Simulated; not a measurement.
**A single-molecule junction: (CH2)6 chain with amine ends, between Au (111) faces with adatoms**

Wanted: the relaxed junction, T(E), conductance and thermopower.

Method: DFT PBE, plane waves, PAW; relaxation of a junction, electrodes held but for their tips, in the first sound run; inputs show where later runs differ.

## 1. Set-up

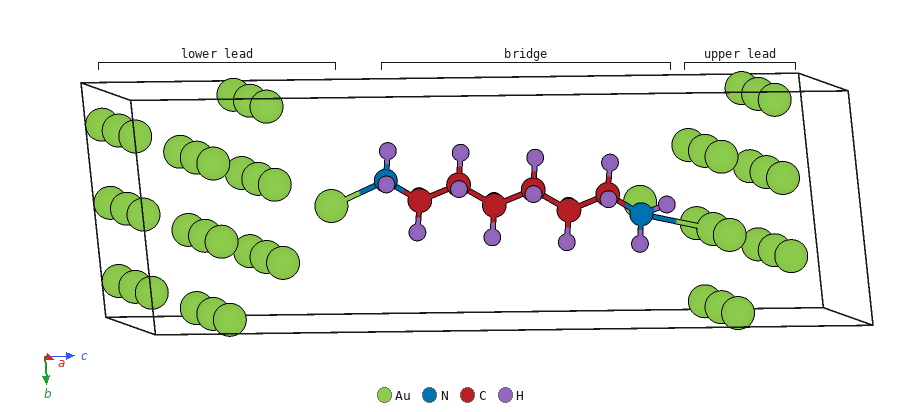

Start, viewed from the side, with the c axis across the page; gold green, nitrogen blue, carbon red, hydrogen purple.

The cell holds 71 atoms: 47 Au, 2 N, 6 C and 16 H. Its edges and angles: a = 8.825 Å, b = 8.825 Å, c = 24.699 Å, α = 90.0°, β = 90.0°, γ = 60.0°. Electrodes: Au (111) 3x3 face with an adatom; the apex atoms were set 10.624 Å apart; the free molecule is NCCCCCCN. Regions: lower lead, 28 atoms (28 Au); bridge, 24 atoms (2 N, 6 C and 16 H); upper lead, 19 atoms (19 Au). The structure is stacked along c, and the current runs across the ab planes.

## 2. Relaxation of the scattering region

The bridge and the electrodes' tips relax, while 45 atoms stay at the lead's spacing, so that the ends still repeat as a lead. A lower cutoff serves here, since only the geometry is wanted.

input.yaml reads:

```yaml
crystal:
  lattice:
    - [8.8246926292, 0.0, 0.0]
    - [4.4123463146, 7.6424079975, 0.0]
    - [0.0, 0.0, 24.6986880056]
  atoms:
    - { symbol: Au, position: [0.833333333, 0.833333333, 0.0] }
    - { symbol: Au, position: [0.833333333, 0.166666667, 0.0] }
    - { symbol: Au, position: [0.833333333, 0.5, 0.0] }
    - { symbol: Au, position: [0.166666667, 0.833333333, 0.0] }
    - { symbol: Au, position: [0.166666667, 0.166666667, 0.0] }
    - { symbol: Au, position: [0.166666667, 0.5, 0.0] }
    - { symbol: Au, position: [0.5, 0.833333333, 0.0] }
    - { symbol: Au, position: [0.5, 0.166666667, 0.0] }
    - { symbol: Au, position: [0.5, 0.5, 0.0] }
    - { symbol: Au, position: [0.944444444, 0.944444444, 0.097243105] }
    - { symbol: Au, position: [0.944444444, 0.277777778, 0.097243105] }
    - { symbol: Au, position: [0.944444444, 0.611111111, 0.097243105] }
    - { symbol: Au, position: [0.277777778, 0.944444444, 0.097243105] }
    - { symbol: Au, position: [0.277777778, 0.277777778, 0.097243105] }
    - { symbol: Au, position: [0.277777778, 0.611111111, 0.097243105] }
    - { symbol: Au, position: [0.611111111, 0.944444444, 0.097243105] }
    - { symbol: Au, position: [0.611111111, 0.277777778, 0.097243105] }
    - { symbol: Au, position: [0.611111111, 0.611111111, 0.097243105] }
    - { symbol: Au, position: [0.055555556, 0.055555556, 0.194486211] }
    - { symbol: Au, position: [0.055555556, 0.388888889, 0.194486211] }
    - { symbol: Au, position: [0.055555556, 0.722222222, 0.194486211] }
    - { symbol: Au, position: [0.388888889, 0.055555556, 0.194486211] }
    - { symbol: Au, position: [0.388888889, 0.388888889, 0.194486211] }
    - { symbol: Au, position: [0.388888889, 0.722222222, 0.194486211] }
    - { symbol: Au, position: [0.722222222, 0.055555556, 0.194486211] }
    - { symbol: Au, position: [0.722222222, 0.388888889, 0.194486211] }
    - { symbol: Au, position: [0.722222222, 0.722222222, 0.194486211] }
    - { symbol: Au, position: [0.5, 0.5, 0.284922299] }
    - { symbol: "N", position: [0.691953578, 0.380724835, 0.351591851] }
    - { symbol: C, position: [0.609167581, 0.473404726, 0.40155788] }
    - { symbol: C, position: [0.735089468, 0.398145965, 0.449433448] }
    - { symbol: C, position: [0.648604624, 0.495075163, 0.501911796] }
    - { symbol: C, position: [0.774297923, 0.420283289, 0.549923444] }
    - { symbol: C, position: [0.687678778, 0.517059469, 0.602412531] }
    - { symbol: C, position: [0.813535636, 0.442047131, 0.650276142] }
    - { symbol: "N", position: [0.727982779, 0.535026344, 0.699889393] }
    - { symbol: H, position: [0.732809234, 0.251036156, 0.356057731] }
    - { symbol: H, position: [0.802102135, 0.387756712, 0.344565025] }
    - { symbol: H, position: [0.492034904, 0.463486944, 0.40893807] }
    - { symbol: H, position: [0.566354837, 0.612364603, 0.396339682] }
    - { symbol: H, position: [0.852390544, 0.407750547, 0.441576957] }
    - { symbol: H, position: [0.778154479, 0.258736303, 0.454171949] }
    - { symbol: H, position: [0.531520238, 0.485307055, 0.509903464] }
    - { symbol: H, position: [0.605516847, 0.634463791, 0.497276073] }
    - { symbol: H, position: [0.817534341, 0.280851399, 0.554527026] }
    - { symbol: H, position: [0.891295003, 0.430230405, 0.541958076] }
    - { symbol: H, position: [0.644238457, 0.65656103, 0.597664133] }
    - { symbol: H, position: [0.570564982, 0.507101532, 0.610269813] }
    - { symbol: H, position: [0.930014706, 0.453274121, 0.643034897] }
    - { symbol: H, position: [0.856542102, 0.303016732, 0.655376674] }
    - { symbol: H, position: [0.690868976, 0.664008614, 0.696082362] }
    - { symbol: H, position: [0.815320234, 0.48796, 0.731050554] }
    - { symbol: Au, position: [0.5, 0.5, 0.715077701] }
    - { symbol: Au, position: [0.277777778, 0.277777778, 0.805513789] }
    - { symbol: Au, position: [0.277777778, 0.611111111, 0.805513789] }
    - { symbol: Au, position: [0.277777778, 0.944444444, 0.805513789] }
    - { symbol: Au, position: [0.611111111, 0.277777778, 0.805513789] }
    - { symbol: Au, position: [0.611111111, 0.611111111, 0.805513789] }
    - { symbol: Au, position: [0.611111111, 0.944444444, 0.805513789] }
    - { symbol: Au, position: [0.944444444, 0.277777778, 0.805513789] }
    - { symbol: Au, position: [0.944444444, 0.611111111, 0.805513789] }
    - { symbol: Au, position: [0.944444444, 0.944444444, 0.805513789] }
    - { symbol: Au, position: [0.388888889, 0.388888889, 0.902756895] }
    - { symbol: Au, position: [0.388888889, 0.722222222, 0.902756895] }
    - { symbol: Au, position: [0.388888889, 0.055555556, 0.902756895] }
    - { symbol: Au, position: [0.722222222, 0.388888889, 0.902756895] }
    - { symbol: Au, position: [0.722222222, 0.722222222, 0.902756895] }
    - { symbol: Au, position: [0.722222222, 0.055555556, 0.902756895] }
    - { symbol: Au, position: [0.055555556, 0.388888889, 0.902756895] }
    - { symbol: Au, position: [0.055555556, 0.722222222, 0.902756895] }
    - { symbol: Au, position: [0.055555556, 0.055555556, 0.902756895] }
kpoints:
  mp_grid: { grid: [2, 2, 1] }
scf:
  occupations: { method: fermi_dirac, width: 0.1 }
hamiltonian:
  xc: pbe
relax:
  constraints:
    - { sites: [0, 1, 2, 3, 4, 5, 6, 7, 8, 9, 10, 11, 12, 13, 14, 15, 16, 17, 18, 19, 20, 21, 22, 23, 24, 25, 26, 53, 54, 55, 56, 57, 58, 59, 60, 61, 62, 63, 64, 65, 66, 67, 68, 69, 70] }
  f_tol: 0.06
  max_steps: 35
basis:
  ecutwfc: "350 eV"
```

Launch:

```sh
$ dft run input.yaml --threads 16 --pin off --max-ram 32768MiB --backend cpu --events-out ev --progress --plain --runs-dir out
```

Numbers of over 12 decimals in the logs are rounded to 6 here.

The program printed:

```text
Warning: basis.ecutwfc = 350 eV is below the records' recommended 420 eV, and the density's cutoff is lower with it unless basis.ecutrho_ratio is high enough to keep the records' density cutoff: compare with a run at a higher cutoff
Engine: dft, aarch64-unknown-linux-gnu
Pseudopotentials: kind: paw
Pseudopotential: Au, paw, valence charge 19, recommended cutoff 420 eV (normal), Au.paw
Pseudopotential: N, paw, valence charge 5, recommended cutoff 420 eV (normal), N.paw
Pseudopotential: C, paw, valence charge 4, recommended cutoff 420 eV (normal), C.paw
Pseudopotential: H, paw, valence charge 1, recommended cutoff 420 eV (normal), H.paw
Functional definition: PBE
  parameter kappa = 0.804
  parameter beta = 0.066725
  exchange = pbe_x(kappa = kappa, mu = beta*pi^2/3)
  correlation = pbe_c(beta = beta)
Crystal: 71 atoms, lattice volume = 1665.726 Å³
Basis set: ecut = 350 eV, 24873 PW (Γ), exchange–correlation on 108×108×320 points (8 copies of the dense FFT grid, shifted against one another)
Bands: 566, of which v1, the nominal top of the filled ones, is band 472 counted from 1 (471 counted from 0)
Symmetry: 1 space group operations
Space group: P1 (ITA 1), of the structure as read, at distance tolerance 1.2e-4 Å
k-points: 4
Non-local potential: Au, projectors of the file, l = 0: 3, l = 1: 2, l = 2: 2, l = 3: 1
Non-local potential: N, projectors of the file, l = 0: 2, l = 1: 2, l = 2: 1
Non-local potential: C, projectors of the file, l = 0: 2, l = 1: 2, l = 2: 1
Non-local potential: H, projectors of the file, l = 0: 2, l = 1: 1
PAW form: soft (Blöchl's): semilocal exchange-correlation on the pseudo side does not see the compensation charge
PAW one-centre angular grid: Au, 590 points (default); XC on 64 Gauss nodes
PAW one-centre angular grid: N, 110 points (default); XC on 64 Gauss nodes
PAW one-centre angular grid: C, 110 points (default); XC on 64 Gauss nodes
PAW one-centre angular grid: H, 110 points (default); XC on 64 Gauss nodes
Initial density: superposition of atomic densities (neutral atoms: chi_scale 0, normalization atom), corrected by the library's trained network
Initial wavefunctions: pseudopotential atomic-orbital guess
Functional: x = pbe(κ = 0.804, μ = 0.219515), c = pbe(β = 0.066725)
SCF iter   1: F=—  HF=-620540.709013 eV  |F-HF|=—  |Δ(HF+E_count)|=         —  Δρ=4.18e-3  dr2=3.66e0  ethr=1.77e-3  ⟨swp⟩=5.0  Hψ=7939  notcnv=0  defer=243
preconditioner: auto → LDOS  [metal: Δε(μ)=0.033 eV  Ē_g=8.886 eV  σ=0.100 eV  W_gap=0.08  n_scr=438 (ndim 8)  ℏωp=21.7 eV  f_vac=0.383  D(μ)=32.59/eV (n_scr^D=188)  β→1.0]
SCF iter   2: F=—  HF=-620540.612208 eV  |F-HF|=—  |Δ(HF+E_count)|=   9.68e-2  Δρ=2.65e-3  dr2=2.68e-1  ethr=3.88e-4  ⟨swp⟩=2.0  Hψ=3813  notcnv=0  defer=268
SCF iter   3: F=—  HF=-620540.606282 eV  |F-HF|=—  |Δ(HF+E_count)|=   5.93e-3  Δρ=1.97e-3  dr2=1.89e-1  ethr=2.85e-5  ⟨swp⟩=2.5  Hψ=3418  notcnv=0  defer=268
SCF iter   4: F=—  HF=-620540.573200 eV  |F-HF|=—  |Δ(HF+E_count)|=   3.31e-2  Δρ=3.08e-4  dr2=1.04e-2  ethr=2.01e-5  ⟨swp⟩=2.0  Hψ=3390  notcnv=0  defer=266
SCF iter   5: F=—  HF=-620540.574680 eV  |F-HF|=—  |Δ(HF+E_count)|=   1.48e-3  Δρ=1.32e-4  dr2=1.32e-3  ethr=1.11e-6  ⟨swp⟩=2.0  Hψ=3307  notcnv=0  defer=265
SCF iter   6: F=—  HF=-620540.574660 eV  |F-HF|=—  |Δ(HF+E_count)|=   1.96e-5  Δρ=5.55e-5  dr2=2.16e-4  ethr=1.40e-7  ⟨swp⟩=2.0  Hψ=3139  notcnv=0  defer=265
SCF iter   7: F=-620540.574617 eV  HF=-620540.574638 eV  |F-HF|=2.03e-5  |Δ(HF+E_count)|=   2.27e-5  Δρ=2.23e-5  dr2=2.48e-5  ethr=9.54e-9  ⟨swp⟩=2.2  Hψ=7207  notcnv=0
SCF 1 converged in 7 iterations: F = -620540.574617 eV  dr2 = 2.48e-5
  greatest PAW one-centre occupation: 1.001 electrons in one spin orbital (limit 2), on the Au atom at site 23 (counted from 0), in its partial waves of l = 0
relax step   1: F+E_penalty+E_count = -620540.57461748 eV  Δ(F+E_penalty+E_count) = +0.000e0 eV  max|allowed force component| = 1.592e0 eV/Å  Δτ_max = 0.0000 Å  (7 SCF iters, dr2 threshold 9.00e-5 eV, accepted)
Initial density: handed on by an earlier stage of this run
Initial wavefunctions: those handed on with the density
iter 1 solved again at ethr=3.86e-5 eV; its pass at ethr=3.10e-3 eV (dr2=3.64e-1 eV) is discarded
SCF iter   1: F=—  HF=-620540.966954 eV  |F-HF|=—  |Δ(HF+E_count)|=         —  Δρ=6.49e-3  dr2=3.52e-1  ethr=3.86e-5  ⟨swp⟩=2.0  Hψ=8240  notcnv=0  defer=269
preconditioner: auto → LDOS  [metal: Δε(μ)=0.042 eV  Ē_g=8.865 eV  σ=0.100 eV  W_gap=0.10  n_scr=438 (ndim 8)  ℏωp=21.7 eV  f_vac=0.383  D(μ)=31.71/eV (n_scr^D=188)  β→1.0]
SCF iter   2: F=—  HF=-620540.929996 eV  |F-HF|=—  |Δ(HF+E_count)|=   3.70e-2  Δρ=2.04e-3  dr2=8.38e-2  ethr=3.74e-5  ⟨swp⟩=3.0  Hψ=4101  notcnv=0  defer=269
SCF iter   3: F=—  HF=-620540.908841 eV  |F-HF|=—  |Δ(HF+E_count)|=   2.12e-2  Δρ=8.38e-4  dr2=1.64e-2  ethr=8.88e-6  ⟨swp⟩=3.0  Hψ=4292  notcnv=0  defer=269
SCF iter   4: F=—  HF=-620540.904426 eV  |F-HF|=—  |Δ(HF+E_count)|=   4.41e-3  Δρ=1.68e-4  dr2=8.63e-4  ethr=1.73e-6  ⟨swp⟩=2.8  Hψ=3352  notcnv=0  defer=269
SCF iter   5: F=—  HF=-620540.904293 eV  |F-HF|=—  |Δ(HF+E_count)|=   1.33e-4  Δρ=4.99e-5  dr2=1.56e-4  ethr=9.15e-8  ⟨swp⟩=3.0  Hψ=3935  notcnv=0  defer=269
SCF iter   6: F=-620540.904253 eV  HF=-620540.904278 eV  |F-HF|=2.53e-5  |Δ(HF+E_count)|=   1.52e-5  Δρ=1.94e-5  dr2=2.96e-5  ethr=1.06e-8  ⟨swp⟩=2.0  Hψ=7250  notcnv=0
SCF 2 converged in 6 iterations: F = -620540.904253 eV  dr2 = 2.96e-5
  greatest PAW one-centre occupation: 1.001 electrons in one spin orbital (limit 2), on the Au atom at site 54 (counted from 0), in its partial waves of l = 0
relax step   2: F+E_penalty+E_count = -620540.90425252 eV  Δ(F+E_penalty+E_count) = -3.296e-1 eV  max|allowed force component| = 6.737e-1 eV/Å  Δτ_max = 0.1925 Å  (6 SCF iters, dr2 threshold 1.00e-4 eV, accepted)
SCF iter   1: F=—  HF=-620541.531494 eV  |F-HF|=—  |Δ(HF+E_count)|=         —  Δρ=1.53e-2  dr2=1.84e0  ethr=1.51e-3  ⟨swp⟩=4.0  Hψ=6073  notcnv=0  defer=139
preconditioner: auto → LDOS  [metal: Δε(μ)=0.035 eV  Ē_g=8.867 eV  σ=0.100 eV  W_gap=0.09  n_scr=438 (ndim 8)  ℏωp=21.7 eV  f_vac=0.383  D(μ)=31.71/eV (n_scr^D=188)  β→1.0]
SCF iter   2: F=—  HF=-620541.245649 eV  |F-HF|=—  |Δ(HF+E_count)|=   2.86e-1  Δρ=4.65e-3  dr2=4.30e-1  ethr=1.95e-4  ⟨swp⟩=3.0  Hψ=4123  notcnv=0  defer=249
SCF iter   3: F=—  HF=-620541.104006 eV  |F-HF|=—  |Δ(HF+E_count)|=   1.42e-1  Δρ=1.68e-3  dr2=5.94e-2  ethr=4.56e-5  ⟨swp⟩=3.0  Hψ=3615  notcnv=0  defer=249
SCF iter   4: F=—  HF=-620541.085437 eV  |F-HF|=—  |Δ(HF+E_count)|=   1.86e-2  Δρ=2.95e-4  dr2=1.64e-3  ethr=6.29e-6  ⟨swp⟩=3.0  Hψ=3392  notcnv=0  defer=249
[...]
E_closure    = 0.000000  (closes the sum)
  Σ components = -620541.475660   (vs F -620541.475660, Δ=0.00e0)
--- Forces (eV/Å), atoms counted from 1 ---
  atom   1  Au     0.00952484    -0.01391260    -0.03925334
  atom   2  Au     0.00626214    -0.01028790    -0.00094756
  atom   3  Au     0.01057291     0.00604196    -0.00235062
  atom   4  Au    -0.00824291     0.01232926     0.00227605
  atom   5  Au     0.00705963    -0.01403423     0.03650413
  atom   6  Au    -0.00938366     0.00952330     0.01601022
  atom   7  Au    -0.00267704     0.01480340    -0.01427256
  atom   8  Au    -0.01120798    -0.00412864     0.00061587
  atom   9  Au     0.00184862    -0.00669969     0.00401750
  atom  10  Au    -0.00194536    -0.00314225    -0.24609754
  atom  11  Au    -0.06694621     0.03436891    -0.19038190
  atom  12  Au    -0.01047615     0.01785771    -0.22727639
  atom  13  Au    -0.00334999    -0.12938538    -0.13291925
  atom  14  Au     0.07292771     0.04499726    -0.18896621
  atom  15  Au     0.02048525    -0.00010632    -0.33411611
  atom  16  Au     0.00670915    -0.02189364    -0.24906497
  atom  17  Au    -0.00316416     0.01845578    -0.29774585
  atom  18  Au    -0.01242765     0.01226791    -0.33757028
  atom  19  Au    -0.03290066     0.04836429     0.13706737
  atom  20  Au    -0.00514973    -0.01252916     0.17225518
  atom  21  Au    -0.07986174     0.04065799     0.18437088
  atom  22  Au     0.03030612     0.04027022     0.14017843
  atom  23  Au    -0.44536713    -0.23856436    -0.02610295
  atom  24  Au    -0.00495086     0.43226365     0.24417829
  atom  25  Au     0.00256758    -0.12169218     0.18179138
  atom  26  Au     0.40377891    -0.21112958     0.06169783
  atom  27  Au     0.08713197     0.04084698     0.18517804
  atom  28  Au     0.00014156    -0.00522189    -0.00941486
  atom  29  N      0.00365939     0.01099722    -0.02313960
  atom  30  C      0.00019061    -0.01578392     0.02991371
  atom  31  C     -0.00926747     0.01703573     0.00247865
  atom  32  C      0.00069770    -0.00013182     0.00804280
  atom  33  C      0.00060792    -0.00802971    -0.01313839
  atom  34  C      0.00755406    -0.00328895     0.00711621
  atom  35  C     -0.01336487     0.00897251    -0.01124301
  atom  36  N      0.01168501    -0.00173694     0.00124787
  atom  37  H     -0.00041142    -0.00295338     0.00257378
  atom  38  H      0.00055606    -0.00311192     0.00217278
  atom  39  H      0.00028694     0.00212447     0.00018366
  atom  40  H      0.00181459     0.00032219    -0.00080865
[...]
atom  60  Au     0.12017286    -0.07274045    -0.18439651
  atom  61  Au    -0.05062796    -0.00706185    -0.14019176
  atom  62  Au    -0.02229878     0.05242798    -0.14028627
  atom  63  Au    -0.00355658     0.01906015     0.33188142
  atom  64  Au    -0.01336309    -0.01891651     0.32846136
  atom  65  Au    -0.01219501     0.01882147     0.22694043
  atom  66  Au    -0.01607110     0.01203100     0.30068868
  atom  67  Au    -0.07443982    -0.04060931     0.18793052
  atom  68  Au     0.00413582     0.07530527     0.19070565
  atom  69  Au     0.01566274    -0.01761465     0.25595689
  atom  70  Au     0.11229057    -0.06013979     0.13326476
  atom  71  Au     0.00525226     0.00005767     0.25543213
  max |Σ_I F_I| component: 1.23e-4 eV/Å
--- Relaxed structure (29 steps of the walk, 29 accepted, 0 SCFs on fresh bases) ---
  F+E_penalty+E_count = -620541.47565964 eV   max|allowed force component| = 4.327e-2 eV/Å
  atoms:
    - { symbol: Au, position: [0.833333, 0.833333, 0.0] }
    - { symbol: Au, position: [0.833333, 0.166667, 0.0] }
    - { symbol: Au, position: [0.833333, 0.5, 0.0] }
    - { symbol: Au, position: [0.166666667, 0.833333, 0.0] }
    - { symbol: Au, position: [0.166666667, 0.166667, 0.0] }
    - { symbol: Au, position: [0.166666667, 0.5, 0.0] }
    - { symbol: Au, position: [0.500000, 0.833333, 0.0] }
    - { symbol: Au, position: [0.5, 0.166667, 0.0] }
    - { symbol: Au, position: [0.5, 0.5, 0.0] }
    - { symbol: Au, position: [0.944444, 0.944444, 0.097243105] }
    - { symbol: Au, position: [0.944444, 0.277778, 0.097243105] }
    - { symbol: Au, position: [0.944444, 0.611111, 0.097243105] }
    - { symbol: Au, position: [0.277778, 0.944444, 0.097243105] }
    - { symbol: Au, position: [0.277777778, 0.277778, 0.097243105] }
    - { symbol: Au, position: [0.277777778, 0.611111, 0.097243105] }
    - { symbol: Au, position: [0.611111111, 0.944444, 0.097243105] }
    - { symbol: Au, position: [0.611111111, 0.277778, 0.097243105] }
    - { symbol: Au, position: [0.611111111, 0.611111, 0.097243105] }
    - { symbol: Au, position: [0.055556, 0.055555556, 0.194486211] }
    - { symbol: Au, position: [0.055556, 0.388889, 0.194486211] }
    - { symbol: Au, position: [0.055556, 0.722222, 0.194486211] }
    - { symbol: Au, position: [0.388888889, 0.055555556, 0.194486211] }
    - { symbol: Au, position: [0.388888889, 0.388889, 0.194486211] }
    - { symbol: Au, position: [0.388889, 0.722222, 0.194486211] }
    - { symbol: Au, position: [0.722222, 0.055555556, 0.194486211] }
    - { symbol: Au, position: [0.722222, 0.388889, 0.194486211] }
    - { symbol: Au, position: [0.722222, 0.722222, 0.194486211] }
    - { symbol: Au, position: [0.488634, 0.516590, 0.281033] }
    - { symbol: N, position: [0.594339, 0.301705, 0.342958] }
    - { symbol: C, position: [0.504615, 0.330685, 0.395547] }
    - { symbol: C, position: [0.613915, 0.196245, 0.438772] }
    - { symbol: C, position: [0.537567, 0.257089, 0.495528] }
    - { symbol: C, position: [0.672473, 0.176590, 0.541344] }
    - { symbol: C, position: [0.625526, 0.301584, 0.589259] }
    - { symbol: C, position: [0.770450, 0.244218, 0.631174] }
    - { symbol: N, position: [0.732859, 0.392125, 0.667370] }
    - { symbol: H, position: [0.598137, 0.199358, 0.322114] }
    - { symbol: H, position: [0.721886, 0.270026, 0.348414] }
    - { symbol: H, position: [0.379577, 0.335037, 0.388240] }
    - { symbol: H, position: [0.472305, 0.461729, 0.409758] }
    - { symbol: H, position: [0.746452, 0.180058, 0.437951] }
    - { symbol: H, position: [0.630186, 0.067067, 0.428969] }
    - { symbol: H, position: [0.426837, 0.234753, 0.502491] }
    - { symbol: H, position: [0.481389, 0.400522, 0.497113] }
    - { symbol: H, position: [0.688330, 0.049878, 0.554445] }
    - { symbol: H, position: [0.801603, 0.147828, 0.525705] }
    - { symbol: H, position: [0.596280, 0.430676, 0.573310] }
    - { symbol: H, position: [0.504464, 0.323336, 0.609374] }
    - { symbol: H, position: [0.898103, 0.196230, 0.610833] }
    - { symbol: H, position: [0.780785, 0.136899, 0.656533] }
    - { symbol: H, position: [0.739264, 0.489270, 0.646645] }
    - { symbol: H, position: [0.823381, 0.353345, 0.698181] }
    - { symbol: Au, position: [0.486334, 0.508811, 0.718880] }
    - { symbol: Au, position: [0.277777778, 0.277778, 0.805513789] }
    - { symbol: Au, position: [0.277777778, 0.611111, 0.805513789] }
    - { symbol: Au, position: [0.277778, 0.944444, 0.805513789] }
    - { symbol: Au, position: [0.611111111, 0.277778, 0.805513789] }
    - { symbol: Au, position: [0.611111111, 0.611111, 0.805513789] }
    - { symbol: Au, position: [0.611111111, 0.944444, 0.805513789] }
    - { symbol: Au, position: [0.944444, 0.277778, 0.805513789] }
    - { symbol: Au, position: [0.944444, 0.611111, 0.805513789] }
    - { symbol: Au, position: [0.944444, 0.944444, 0.805513789] }
    - { symbol: Au, position: [0.388888889, 0.388889, 0.902756895] }
    - { symbol: Au, position: [0.388889, 0.722222, 0.902756895] }
    - { symbol: Au, position: [0.388888889, 0.055555556, 0.902756895] }
    - { symbol: Au, position: [0.722222, 0.388889, 0.902756895] }
    - { symbol: Au, position: [0.722222, 0.722222, 0.902756895] }
    - { symbol: Au, position: [0.722222, 0.055555556, 0.902756895] }
    - { symbol: Au, position: [0.055556, 0.388889, 0.902756895] }
    - { symbol: Au, position: [0.055556, 0.722222, 0.902756895] }
    - { symbol: Au, position: [0.055556, 0.055555556, 0.902756895] }
[key lines of the parts left out:]
SCF converged after 8 iterations
Free energy (F): -620541.475660 eV
Fermi energy:    8.559147 eV
```

Wall time 32 min (16 threads of Arm Neoverse N1, shared host); peak memory 11 GiB.

This run has no spin polarisation although its electron count is odd.

(Continued in part 2 of 3.)

[Logs are printed without paths, hosts, clocks, repeated set-up lines and the standing remarks that a program may print on its own settings, such as how far it seeks lower states.]

[Hosts, paths, dates, database ids (printed as entryN), source tags and the programs' standing remarks are cut or masked in the printed files.]
